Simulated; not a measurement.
C2HOSn (charge +1)

Input

```
crystal:
  periodic: [false, false, false]
  atoms:
    - {symbol: C, position_ang: [0.108601, 0.120324, -0.459596]}
    - {symbol: C, position_ang: [0.752843, -0.447336, 0.434074]}
    - {symbol: O, position_ang: [-0.606740, 0.719933, -1.303244]}
    - {symbol: Sn, position_ang: [1.707899, -1.338250, 1.998630]}
    - {symbol: H, position_ang: [-0.266932, 0.706539, -2.216895]}
basis:
  gaussian: {orbitals: def2-TZVPD}
total_charge: 1
hamiltonian: {xc: pbe0}
output: {forces: true, orbitals: {seedname: orbitals}}
```

Command:

```sh
dft run input.yaml --threads 1 --pin off --max-ram 2610MiB --events-out events.jsonl --progress --plain --runs-dir runs
```

Geometry: PBE0-D3(BJ)/def2-SVP; core potentials replace the inner electrons of Sn.

Computed with an electronic-structure code, isolated molecule in a Gaussian basis; Kohn-Sham density functional theory, functional PBE0.

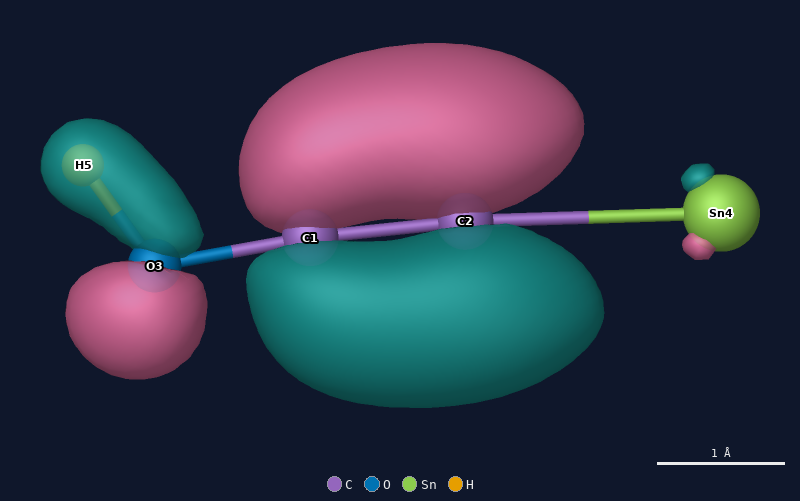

Figure 1. The HOMO−1 at ±0.15 Å⁻³ᐟ² (teal and pink are the two phases), seen across its widest extent.

### Where does this orbital lie, and at what energy?

Its weight (Hirshfeld) is mainly on C2 (about 45 %), C1 (about 30 %), Sn4 (about 10 %) and O3 (about 10 %); it is symmetric in the molecular plane (an in-plane orbital: σ, lone-pair or in-plane π type). Its energy is −13.08 eV.

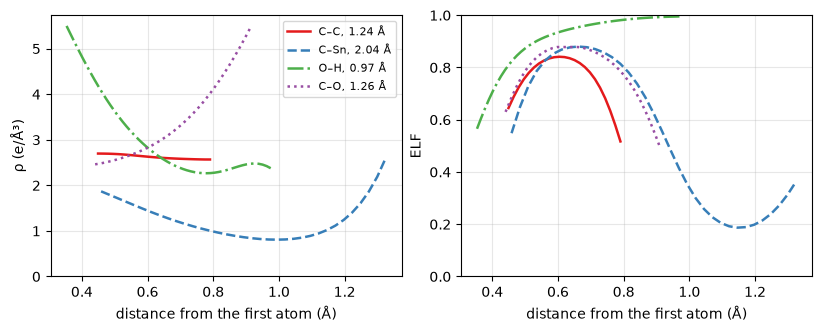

Figure 2. Electron density and ELF along straight lines between neighbouring atoms. The curves leave out the atomic cores.

### Compare the contacts.

C–C (1.24 Å): ρ is about 2.6 e/Å³ halfway; the ELF peaks at about 0.85 between the atoms: a multiple bond.
C–Sn (2.04 Å): ρ is about 0.81 e/Å³ halfway; the ELF peaks at about 0.90 in the valence shell of C, 0.7 Å from its nucleus, and drops to about 0.20 between the two atoms.
O–H (0.97 Å): ρ at the midpoint is about 3.8 e/Å³; the ELF climbs to about 1 towards the hydrogen, as it does in any bond to H; an ordinary covalent bond to hydrogen.
C–O (1.26 Å): ρ is about 2.9 e/Å³ halfway; the ELF peaks at about 0.90 between the atoms: a short, strongly polar bond.

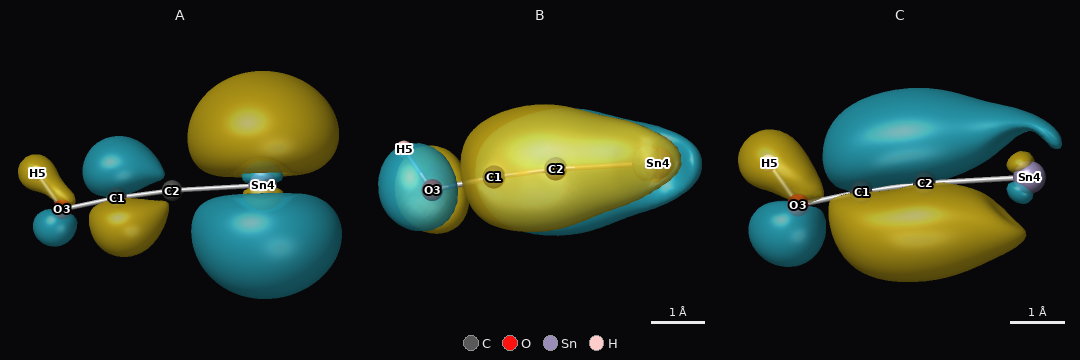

Figure 3. Three frontier orbitals at ±0.08 Å⁻³ᐟ² (yellow and cyan are the two phases), in no order.

### Order the three orbitals by energy and name them.

C is the HOMO−1 (−13.08 eV). It lies mainly on C2 (about 45 %), C1 (about 30 %), Sn4 (about 10 %) and O3 (about 10 %); it is symmetric in the molecular plane (an in-plane orbital: σ, lone-pair or in-plane π type). B is the HOMO (−12.56 eV). It lies mainly on C2 (about 45 %), C1 (about 25 %), O3 (about 15 %) and Sn4 (about 15 %); it changes sign across the molecular plane (π type); π-bonding across C1–C2 and C2–Sn4; π-antibonding (a node) across C1–O3. A is the LUMO (−8.22 eV). It lies mainly on Sn4 (about 80 %) and C1 (about 10 %); it is symmetric in the molecular plane (an in-plane orbital: σ, lone-pair or in-plane π type).

### What is the HOMO–LUMO gap?

4.34 eV between the orbital energies.

The run behind this (5 atoms in its input) took 13 s (wall time) on one thread of Intel Xeon at 2.5 GHz (Skylake/Cascade Lake). The host was shared with other jobs. The program was a development build.
